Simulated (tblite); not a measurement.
# C5H14Si3: geometry relaxation (part 1 of 2)

System: C5H14Si3, SMILES C=C[SiH]1C[SiH2]C[SiH2]C1.
Method: GFN2-xTB geometry optimisation, gas phase (tblite 0.8.0).

It belongs to a series of runs on one base structure; here: constitutional isomer.

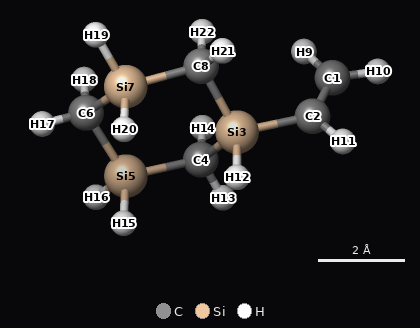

The starting structure (ball-and-stick view, seen at an oblique angle; atoms are numbered from 1 in the order of the input). Bond lengths as drawn: C–C 1.34 Å, C–H 1.08 to 1.09 Å, C–Si 1.84 to 1.88 Å and H–Si 1.47 to 1.49 Å.

## Results in brief

- outcome: converged
- total energy: −624.8347 eV
- hardware: 1 CPU thread, shared host
- wall time: 1.4 s
- peak memory: 0.18 GiB

## Input
```
{"job": {"kind": "relax", "xc": "GFN2-xTB", "basis": "xTB"}, "charge": 0, "multiplicity": 1}
C      3.309400     0.838600     0.444500
C      2.668400    -0.335700     0.483300
Si     0.871900    -0.625700     0.227900
C      0.397700    -0.088400    -1.513000
Si    -1.411400    -0.454000    -1.693700
C     -2.467000     0.458600    -0.478900
Si    -1.899900    -0.071200     1.204300
C     -0.105600     0.302100     1.527400
H      2.789100     1.771000     0.238300
H      4.368000     0.900800     0.622500
H      3.230900    -1.247300     0.703400
H      0.645800    -2.085100     0.379900
H      0.979500    -0.647400    -2.235000
H      0.605300     0.969300    -1.652900
H     -1.672100    -1.903600    -1.628700
H     -1.821000    -0.026800    -3.050500
H     -3.519500     0.228100    -0.621000
H     -2.346700     1.535500    -0.597200
H     -2.708400     0.660700     2.220700
H     -2.178400    -1.513900     1.429500
H      0.177200    -0.022500     2.530400
H      0.076400     1.376300     1.458100
```

The first line tells a small driver script what to run in tblite; the rest is the geometry in Å.

Launch command:
```bash
OMP_NUM_THREADS=1 python <driver script> task.json out
```

## Output
```
step      E/eV     max force
  0    -624.51210    1.987
  1    -624.62075    0.990
  2    -624.66938    0.715
  3    -624.70175    0.676
  4    -624.75763    0.439
  5    -624.77863    0.345
  6    -624.78915    0.216
  7    -624.79355    0.201
  8    -624.79873    0.182
  9    -624.80397    0.228
 10    -624.80770    0.174
 11    -624.80998    0.146
 12    -624.81184    0.125
 13    -624.81373    0.122
 14    -624.81561    0.116
 15    -624.81722    0.111
 16    -624.81850    0.091
 17    -624.81946    0.060
 18    -624.82013    0.057
 19    -624.82075    0.079
 20    -624.82161    0.095
 21    -624.82286    0.109
 22    -624.82434    0.095
 23    -624.82560    0.095
 24    -624.82644    0.067
 25    -624.82698    0.052
 26    -624.82735    0.039
 27    -624.82758    0.031
 28    -624.82774    0.031
 29    -624.82791    0.041
 30    -624.82812    0.052
 31    -624.82835    0.040
 32    -624.82855    0.028
 33    -624.82873    0.031
 34    -624.82895    0.054
 35    -624.82928    0.077
 36    -624.82972    0.075
 37    -624.83019    0.051
 38    -624.83064    0.056
 39    -624.83109    0.055
 40    -624.83156    0.073
 41    -624.83194    0.055
 42    -624.83217    0.026
 43    -624.83231    0.025
 44    -624.83244    0.035
 45    -624.83260    0.040
 46    -624.83274    0.029
 47    -624.83285    0.024
 48    -624.83293    0.026
 49    -624.83301    0.026
 50    -624.83309    0.020
 51    -624.83314    0.015
 52    -624.83318    0.013
 53    -624.83320    0.012
 54    -624.83322    0.013
 55    -624.83324    0.012
 56    -624.83326    0.013
 57    -624.83328    0.017
 58    -624.83331    0.016
 59    -624.83334    0.013
 60    -624.83338    0.012
 61    -624.83341    0.015
 62    -624.83346    0.019
 63    -624.83350    0.019
 64    -624.83355    0.016
 65    -624.83361    0.020
 66    -624.83368    0.023
 67    -624.83377    0.024
 68    -624.83387    0.019
 69    -624.83393    0.016
 70    -624.83397    0.018
 71    -624.83402    0.018
 72    -624.83411    0.024
 73    -624.83426    0.035
 74    -624.83446    0.037
 75    -624.83461    0.027
 76    -624.83468    0.011
 77    -624.83469    0.010
```

## Trajectory as extended XYZ (Å, eV, eV/Å), 22 of the 78 frames kept, from step=0 to step=77
```
22
Properties=species:S:1:pos:R:3:forces:R:3 step=0 energy=-624.51210
C     3.3094    0.8386    0.4445   -0.5430  -0.7450   0.0180
C     2.6684   -0.3357    0.4833    1.4970   0.5150   0.2270
Si    0.8719   -0.6257    0.2279   -0.0610  -0.5210  -0.0780
C     0.3977   -0.0884   -1.5130    0.3610   0.1090   0.2630
Si   -1.4114   -0.4540   -1.6937   -0.6190  -0.5520  -1.7300
C    -2.4670    0.4586   -0.4789   -0.3540   0.5340   0.0000
Si   -1.8999   -0.0712    1.2043   -1.1560  -0.2410   1.5980
C    -0.1056    0.3021    1.5274    0.1990   0.2560   0.2160
H     2.7891    1.7710    0.2383    0.1620  -0.3090   0.0550
H     4.3680    0.9008    0.6225    0.1100   0.1430  -0.0110
H     3.2309   -1.2473    0.7034    0.1190   0.4460  -0.0590
H     0.6458   -2.0851    0.3799   -0.0130   0.1180  -0.0210
H     0.9795   -0.6474   -2.2350    0.0480   0.0490  -0.1390
H     0.6053    0.9693   -1.6529    0.0460  -0.0090  -0.0860
H    -1.6721   -1.9036   -1.6287    0.0560   0.0800   0.0780
H    -1.8210   -0.0268   -3.0505   -0.0100  -0.0310  -0.0300
H    -3.5195    0.2281   -0.6210    0.0550   0.0470  -0.0130
H    -2.3467    1.5355   -0.5972   -0.0880  -0.0510  -0.0210
H    -2.7084    0.6607    2.2207    0.0800  -0.0980  -0.1070
H    -2.1784   -1.5139    1.4295    0.0950   0.2510  -0.1060
H     0.1772   -0.0225    2.5304   -0.0280   0.1330  -0.1500
H     0.0764    1.3763    1.4581    0.0430  -0.1240   0.0960
22
Properties=species:S:1:pos:R:3:forces:R:3 step=4 energy=-624.75763
C     3.3241    0.8270    0.4504    0.1260   0.1950   0.0000
C     2.7130   -0.3382    0.4958    0.1430  -0.4030   0.0990
Si    0.8926   -0.6464    0.2364   -0.2090   0.1070  -0.0880
C     0.3921   -0.0954   -1.5082   -0.0390   0.0050  -0.0810
Si   -1.4471   -0.4692   -1.7847    0.0250   0.1500   0.1690
C    -2.4620    0.4555   -0.4692   -0.1300   0.1000  -0.1000
Si   -1.9630   -0.0708    1.2866    0.0880   0.1510  -0.2770
C    -0.1231    0.2999    1.5279    0.0650   0.0470   0.1030
H     2.7965    1.7431    0.2419   -0.0290   0.0100  -0.0020
H     4.3810    0.9231    0.6203    0.1920   0.0910   0.0090
H     3.2857   -1.2314    0.7086    0.2290   0.0820   0.0280
H     0.6430   -2.0900    0.3796    0.0300  -0.0650   0.0180
H     0.9864   -0.6360   -2.2455   -0.0270   0.0510   0.0340
H     0.6100    0.9664   -1.6595   -0.0820  -0.1880   0.0520
H    -1.6708   -1.9131   -1.6247   -0.0260   0.0230  -0.0970
H    -1.8397   -0.0166   -3.1128   -0.1060   0.0110  -0.2840
H    -3.5240    0.2381   -0.6238    0.1850   0.0530   0.0400
H    -2.3560    1.5422   -0.5993    0.0100  -0.3390   0.0730
H    -2.7379    0.6788    2.2574   -0.2600   0.1380   0.3100
H    -2.1766   -1.5117    1.4261   -0.0800  -0.0710   0.0860
H     0.1829   -0.0090    2.5287   -0.0230   0.0350  -0.0650
H     0.0823    1.3730    1.4673   -0.0830  -0.1840  -0.0260
22
Properties=species:S:1:pos:R:3:forces:R:3 step=7 energy=-624.79355
C     3.3381    0.8248    0.4540    0.0140  -0.0330   0.0050
C     2.7341   -0.3515    0.5043    0.0500   0.0210   0.0030
Si    0.8928   -0.6460    0.2358    0.0700  -0.0260  -0.0120
C     0.3827   -0.1013   -1.5127   -0.0050  -0.0300   0.0190
Si   -1.4579   -0.4608   -1.8038   -0.0090   0.0320  -0.0390
C    -2.4624    0.4511   -0.4710   -0.0100  -0.0430  -0.0180
Si   -1.9785   -0.0571    1.2956   -0.0110   0.0400   0.0110
C    -0.1299    0.2968    1.5305    0.0160  -0.0370  -0.0200
H     2.7962    1.7339    0.2430    0.0110  -0.0240   0.0140
H     4.3993    0.9397    0.6197   -0.0020   0.0330  -0.0120
H     3.3314   -1.2275    0.7153    0.1020  -0.0060   0.0280
H     0.6446   -2.0962    0.3809    0.0460   0.0390   0.0070
H     0.9871   -0.6291   -2.2477   -0.0260  -0.0460  -0.0120
H     0.6050    0.9548   -1.6579   -0.0700   0.0150   0.0360
H    -1.6730   -1.9127   -1.6332   -0.0320   0.1410  -0.1390
H    -1.8550   -0.0132   -3.1573    0.0030  -0.0880   0.1140
H    -3.5188    0.2445   -0.6229   -0.0690  -0.0380  -0.0020
H    -2.3571    1.5276   -0.5954    0.0640   0.0170   0.0160
H    -2.7683    0.6940    2.2935    0.0150  -0.0960  -0.0600
H    -2.1834   -1.5128    1.4329   -0.0770   0.1500   0.0810
H     0.1842   -0.0031    2.5275   -0.0260  -0.0440   0.0360
H     0.0784    1.3634    1.4677   -0.0540   0.0200  -0.0540
22
Properties=species:S:1:pos:R:3:forces:R:3 step=11 energy=-624.80998
C     3.3484    0.8221    0.4562    0.0150   0.0250  -0.0030
C     2.7550   -0.3592    0.5090    0.0290   0.0040  -0.0020
Si    0.9077   -0.6487    0.2353    0.0580  -0.0030   0.0470
C     0.3793   -0.1082   -1.5109    0.0360   0.0180   0.0440
Si   -1.4606   -0.4490   -1.8101    0.0090  -0.0220   0.0580
C    -2.4685    0.4457   -0.4743   -0.0100   0.0510   0.0430
Si   -1.9817   -0.0441    1.2952    0.0240  -0.0430  -0.0050
C    -0.1284    0.2898    1.5282   -0.0020   0.0060  -0.0300
H     2.7977    1.7255    0.2465   -0.0090  -0.0020   0.0000
H     4.4082    0.9535    0.6172    0.0080   0.0020   0.0020
H     3.3703   -1.2248    0.7236   -0.0180   0.0090  -0.0020
H     0.6568   -2.0935    0.3835    0.0400  -0.0380   0.0100
H     0.9801   -0.6351   -2.2505   -0.0270   0.0120  -0.0020
H     0.5878    0.9515   -1.6491    0.0170   0.0160  -0.0030
H    -1.6836   -1.8890   -1.6695   -0.0570  -0.1170  -0.0660
H    -1.8632   -0.0278   -3.1580   -0.0230   0.0460  -0.0540
H    -3.5274    0.2406   -0.6229    0.0140   0.0220  -0.0090
H    -2.3452    1.5214   -0.5907   -0.0370   0.0380  -0.0220
H    -2.7800    0.6823    2.2974    0.0040   0.0200  -0.0280
H    -2.2062   -1.4846    1.4562   -0.0730  -0.0470   0.0630
H     0.1776   -0.0087    2.5305   -0.0210   0.0170  -0.0460
H     0.0652    1.3596    1.4563    0.0230  -0.0120   0.0030
22
Properties=species:S:1:pos:R:3:forces:R:3 step=15 energy=-624.81722
C     3.3571    0.8254    0.4568    0.0070   0.0040   0.0020
C     2.7716   -0.3595    0.5113   -0.0120   0.0090   0.0130
Si    0.9256   -0.6531    0.2427   -0.0580  -0.0170  -0.0560
C     0.3824   -0.1087   -1.5003   -0.0690  -0.0140  -0.0260
Si   -1.4623   -0.4511   -1.8056   -0.0260  -0.0340  -0.0460
C    -2.4713    0.4521   -0.4701    0.0290  -0.0300  -0.0640
Si   -1.9814   -0.0483    1.2952   -0.0420  -0.0120  -0.0140
C    -0.1276    0.2868    1.5197   -0.0030  -0.0110   0.0080
H     2.7964    1.7222    0.2480    0.0080   0.0230  -0.0040
H     4.4157    0.9619    0.6164    0.0270   0.0230   0.0000
H     3.3871   -1.2232    0.7275    0.0170  -0.0080  -0.0020
H     0.6743   -2.1001    0.3876    0.0490  -0.0080   0.0130
H     0.9707   -0.6345   -2.2511    0.0080   0.0210   0.0270
H     0.5845    0.9530   -1.6444    0.0220  -0.0320   0.0250
H    -1.7021   -1.9001   -1.7038   -0.0120   0.0380  -0.0200
H    -1.8696   -0.0250   -3.1622    0.0410   0.0210   0.1010
H    -3.5290    0.2446   -0.6243    0.0130   0.0260   0.0130
H    -2.3488    1.5284   -0.5929   -0.0240  -0.0170   0.0100
H    -2.7832    0.6821    2.2915    0.0180   0.0490  -0.0040
H    -2.2354   -1.4822    1.4831   -0.0240  -0.0290   0.0170
H     0.1702   -0.0082    2.5236    0.0140   0.0000   0.0240
H     0.0649    1.3567    1.4506    0.0160  -0.0020  -0.0170
22
Properties=species:S:1:pos:R:3:forces:R:3 step=18 energy=-624.82013
C     3.3616    0.8276    0.4573   -0.0070  -0.0150   0.0040
C     2.7768   -0.3586    0.5134   -0.0290   0.0260  -0.0140
Si    0.9270   -0.6564    0.2404    0.0250   0.0000   0.0240
C     0.3765   -0.1105   -1.4986   -0.0020  -0.0250  -0.0100
Si   -1.4655   -0.4556   -1.8068    0.0030   0.0060   0.0030
C    -2.4699    0.4519   -0.4744   -0.0090  -0.0340   0.0330
Si   -1.9851   -0.0518    1.2928   -0.0020  -0.0030   0.0230
C    -0.1280    0.2840    1.5171   -0.0320  -0.0270   0.0060
H     2.7973    1.7235    0.2482    0.0330  -0.0040   0.0030
H     4.4215    0.9681    0.6161   -0.0310   0.0080  -0.0050
H     3.3948   -1.2226    0.7286   -0.0160   0.0270  -0.0080
H     0.6883   -2.1046    0.3911    0.0340  -0.0100   0.0050
H     0.9676   -0.6320   -2.2485    0.0200  -0.0170  -0.0120
H     0.5854    0.9497   -1.6391   -0.0160  -0.0050   0.0220
H    -1.7121   -1.9022   -1.7211   -0.0080   0.0030   0.0040
H    -1.8678   -0.0196   -3.1539    0.0090   0.0530  -0.0200
H    -3.5280    0.2494   -0.6237   -0.0320  -0.0120  -0.0100
H    -2.3530    1.5289   -0.5929    0.0250  -0.0130  -0.0020
H    -2.7820    0.6888    2.2880    0.0270   0.0360  -0.0230
H    -2.2513   -1.4849    1.4967    0.0000   0.0340  -0.0130
H     0.1687   -0.0079    2.5226    0.0130  -0.0050   0.0080
H     0.0667    1.3542    1.4459   -0.0040  -0.0230  -0.0190
22
Properties=species:S:1:pos:R:3:forces:R:3 step=22 energy=-624.82434
C     3.3652    0.8312    0.4586   -0.0120   0.0760  -0.0210
C     2.7770   -0.3518    0.5127    0.0420  -0.0280   0.0060
Si    0.9316   -0.6634    0.2427   -0.0430  -0.0380  -0.0040
C     0.3708   -0.1227   -1.4968    0.0780  -0.0030   0.0550
Si   -1.4708   -0.4599   -1.8089    0.0020   0.0260  -0.0030
C    -2.4743    0.4418   -0.4721   -0.0440   0.0370  -0.0180
Si   -1.9917   -0.0562    1.2959    0.0210   0.0400  -0.0150
C    -0.1345    0.2703    1.5161    0.0830   0.0020  -0.0010
H     2.8083    1.7283    0.2485   -0.0580   0.0710  -0.0150
H     4.4226    0.9791    0.6149    0.0410  -0.0490   0.0170
H     3.3998   -1.2119    0.7272   -0.0220  -0.0180   0.0010
H     0.7245   -2.1156    0.3987    0.0030  -0.0160   0.0010
H     0.9697   -0.6344   -2.2482   -0.0140  -0.0110  -0.0020
H     0.5796    0.9403   -1.6224   -0.0320  -0.0190  -0.0120
H    -1.7312   -1.9040   -1.7463   -0.0030  -0.0120   0.0050
H    -1.8608    0.0107   -3.1474   -0.0030   0.0360  -0.0370
H    -3.5358    0.2518   -0.6256    0.0210  -0.0300   0.0070
H    -2.3494    1.5195   -0.5924    0.0230  -0.0510   0.0140
H    -2.7708    0.7162    2.2754   -0.0180   0.0490   0.0330
H    -2.2767   -1.4794    1.5136   -0.0060  -0.0280   0.0010
H     0.1704   -0.0097    2.5236   -0.0190  -0.0110  -0.0160
H     0.0662    1.3393    1.4314   -0.0380  -0.0250   0.0040
22
Properties=species:S:1:pos:R:3:forces:R:3 step=26 energy=-624.82735
C     3.3656    0.8409    0.4568   -0.0060  -0.0080  -0.0030
C     2.7802   -0.3451    0.5118   -0.0100   0.0270  -0.0070
Si    0.9348   -0.6741    0.2451    0.0350  -0.0080   0.0040
C     0.3725   -0.1330   -1.4908   -0.0340  -0.0050  -0.0120
Si   -1.4726   -0.4595   -1.8123    0.0080  -0.0030  -0.0100
C    -2.4794    0.4351   -0.4722    0.0350  -0.0160   0.0020
Si   -1.9940   -0.0544    1.2981   -0.0060  -0.0040   0.0080
C    -0.1322    0.2595    1.5146   -0.0250  -0.0050  -0.0060
H     2.8084    1.7405    0.2468   -0.0040  -0.0080   0.0020
H     4.4257    0.9795    0.6160   -0.0250  -0.0030  -0.0030
H     3.4009   -1.2070    0.7265    0.0080   0.0170   0.0010
H     0.7487   -2.1274    0.4039   -0.0180  -0.0320   0.0010
H     0.9697   -0.6383   -2.2480   -0.0080  -0.0070   0.0100
H     0.5715    0.9318   -1.6128    0.0100  -0.0020  -0.0100
H    -1.7437   -1.9039   -1.7621    0.0060   0.0220  -0.0080
H    -1.8553    0.0369   -3.1472    0.0140   0.0020   0.0110
H    -3.5406    0.2480   -0.6260    0.0130  -0.0150   0.0050
H    -2.3435    1.5096   -0.5903   -0.0140   0.0240  -0.0020
H    -2.7643    0.7420    2.2709    0.0140   0.0020  -0.0020
H    -2.2936   -1.4761    1.5242    0.0030   0.0240   0.0050
H     0.1697   -0.0136    2.5239   -0.0040  -0.0140   0.0020
H     0.0611    1.3279    1.4223    0.0060   0.0140   0.0130
22
Properties=species:S:1:pos:R:3:forces:R:3 step=29 energy=-624.82791
C     3.3648    0.8438    0.4557   -0.0100   0.0010   0.0010
C     2.7805   -0.3421    0.5112   -0.0110  -0.0230  -0.0010
Si    0.9377   -0.6781    0.2456   -0.0410  -0.0020   0.0000
C     0.3704   -0.1356   -1.4899    0.0240  -0.0010   0.0090
Si   -1.4724   -0.4596   -1.8140   -0.0050   0.0120   0.0110
C    -2.4772    0.4333   -0.4726   -0.0050   0.0200   0.0100
Si   -1.9949   -0.0540    1.2989    0.0080   0.0110  -0.0040
C    -0.1329    0.2568    1.5136    0.0090   0.0010   0.0040
H     2.8071    1.7431    0.2466    0.0010  -0.0030  -0.0010
H     4.4244    0.9792    0.6161   -0.0030   0.0200  -0.0040
H     3.4020   -1.2035    0.7264    0.0120   0.0220  -0.0010
H     0.7522   -2.1337    0.4052   -0.0090   0.0080  -0.0040
H     0.9682   -0.6402   -2.2466   -0.0030  -0.0140  -0.0020
H     0.5708    0.9292   -1.6120    0.0080  -0.0080  -0.0030
H    -1.7461   -1.9017   -1.7675    0.0000  -0.0100  -0.0090
H    -1.8522    0.0433   -3.1456    0.0050   0.0070  -0.0160
H    -3.5389    0.2451   -0.6252    0.0240  -0.0120   0.0020
H    -2.3442    1.5093   -0.5899   -0.0120  -0.0080  -0.0030
H    -2.7610    0.7484    2.2697    0.0090   0.0010   0.0010
H    -2.2978   -1.4732    1.5280   -0.0020   0.0030   0.0090
H     0.1685   -0.0164    2.5236   -0.0060  -0.0080  -0.0100
H     0.0605    1.3262    1.4220    0.0080  -0.0170   0.0110
22
Properties=species:S:1:pos:R:3:forces:R:3 step=33 energy=-624.82873
C     3.3600    0.8467    0.4544   -0.0110   0.0020   0.0010
C     2.7774   -0.3404    0.5096    0.0080   0.0070   0.0070
Si    0.9346   -0.6848    0.2465    0.0220   0.0090  -0.0040
C     0.3713   -0.1402   -1.4881   -0.0010  -0.0050  -0.0170
Si   -1.4718   -0.4566   -1.8154    0.0090  -0.0040  -0.0110
C    -2.4734    0.4338   -0.4710   -0.0100  -0.0060  -0.0110
Si   -1.9940   -0.0506    1.3002   -0.0010  -0.0020   0.0060
C    -0.1327    0.2526    1.5133    0.0060  -0.0050   0.0130
H     2.8038    1.7464    0.2457   -0.0190   0.0060  -0.0060
H     4.4198    0.9834    0.6149   -0.0140   0.0110  -0.0050
H     3.4073   -1.1943    0.7263   -0.0040  -0.0250  -0.0010
H     0.7524   -2.1412    0.4058   -0.0090   0.0170  -0.0020
H     0.9656   -0.6478   -2.2452    0.0110  -0.0140  -0.0050
H     0.5731    0.9237   -1.6123    0.0230  -0.0020   0.0040
H    -1.7484   -1.8992   -1.7770   -0.0030   0.0050  -0.0070
H    -1.8456    0.0537   -3.1472    0.0030   0.0000   0.0040
H    -3.5321    0.2362   -0.6236   -0.0310  -0.0030  -0.0020
H    -2.3487    1.5096   -0.5903   -0.0050   0.0150  -0.0030
H    -2.7541    0.7580    2.2694   -0.0030   0.0090   0.0080
H    -2.3032   -1.4671    1.5355   -0.0050  -0.0040   0.0060
H     0.1656   -0.0238    2.5222    0.0100  -0.0140   0.0220
H     0.0627    1.3212    1.4255    0.0230   0.0030   0.0010
22
Properties=species:S:1:pos:R:3:forces:R:3 step=37 energy=-624.83019
C     3.3464    0.8539    0.4522    0.0140   0.0050  -0.0050
C     2.7746   -0.3385    0.5101    0.0120   0.0150  -0.0060
Si    0.9332   -0.6915    0.2464    0.0380   0.0140   0.0130
C     0.3766   -0.1496   -1.4909   -0.0030  -0.0020   0.0080
Si   -1.4683   -0.4513   -1.8203   -0.0110   0.0070   0.0170
C    -2.4731    0.4348   -0.4722   -0.0030  -0.0280   0.0160
Si   -1.9920   -0.0441    1.3036   -0.0100   0.0020  -0.0110
C    -0.1278    0.2444    1.5194   -0.0170  -0.0050  -0.0030
H     2.7883    1.7532    0.2415   -0.0300  -0.0410   0.0050
H     4.4057    0.9973    0.6104   -0.0040   0.0130   0.0000
H     3.4132   -1.1878    0.7254   -0.0300   0.0070  -0.0020
H     0.7458   -2.1448    0.4050   -0.0020  -0.0230   0.0030
H     0.9664   -0.6674   -2.2453    0.0090   0.0150   0.0060
H     0.5893    0.9126   -1.6129    0.0220  -0.0130  -0.0250
H    -1.7523   -1.8938   -1.7950   -0.0020   0.0220  -0.0030
H    -1.8327    0.0711   -3.1498   -0.0040   0.0010   0.0020
H    -3.5302    0.2200   -0.6213    0.0040   0.0350  -0.0040
H    -2.3608    1.5135   -0.5925   -0.0190  -0.0460  -0.0020
H    -2.7429    0.7770    2.2725    0.0070  -0.0090  -0.0180
H    -2.3130   -1.4585    1.5502    0.0030   0.0350  -0.0070
H     0.1652   -0.0427    2.5279    0.0150   0.0090  -0.0110
H     0.0779    1.3117    1.4349    0.0130  -0.0110   0.0270
```

Hardware used: one thread of Arm Neoverse N1. The machine was shared with other jobs.
